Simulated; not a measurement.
# Electrostatic potential of V₂CF₂ MXene bilayer

V₂CF₂ MXene bilayer between vacuum on both sides (r²SCAN-D4, 18 × 18 k-points in the plane). The curve is the electrostatic potential energy of an electron, averaged over planes parallel to the surface; zero is the Fermi level.

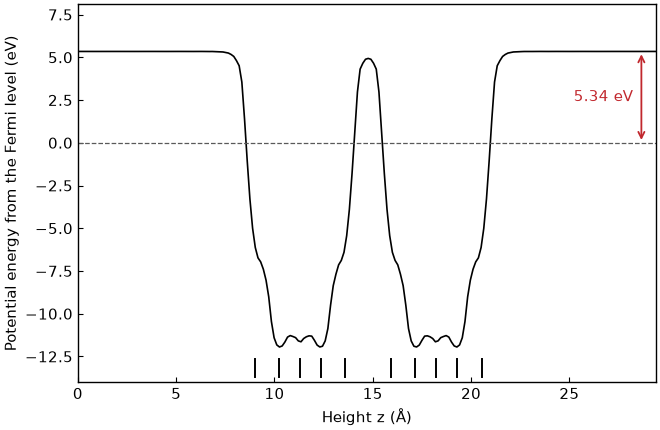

Away from the layers the potential is flat, and its height above the Fermi level is the work function: 5.34 eV on both faces. The ticks at the foot mark the ten atomic layers, 11.5 Å from the first to the last. Near the atoms the curve depends on how their cores are smoothed; only its flat parts count here. Whether such a sheet can be made isn't tested here.

Unless a measurement is named, the values are calculated.

Measured cost: 2.7 min on 8 threads of Intel Xeon Platinum 8559C (Emerald Rapids), shared host (SCF, bands and DOS, r2SCAN-D4, spin-polarised, V2CF2, 10 atoms, k-mesh 18×18×1, cutoff 500 eV).
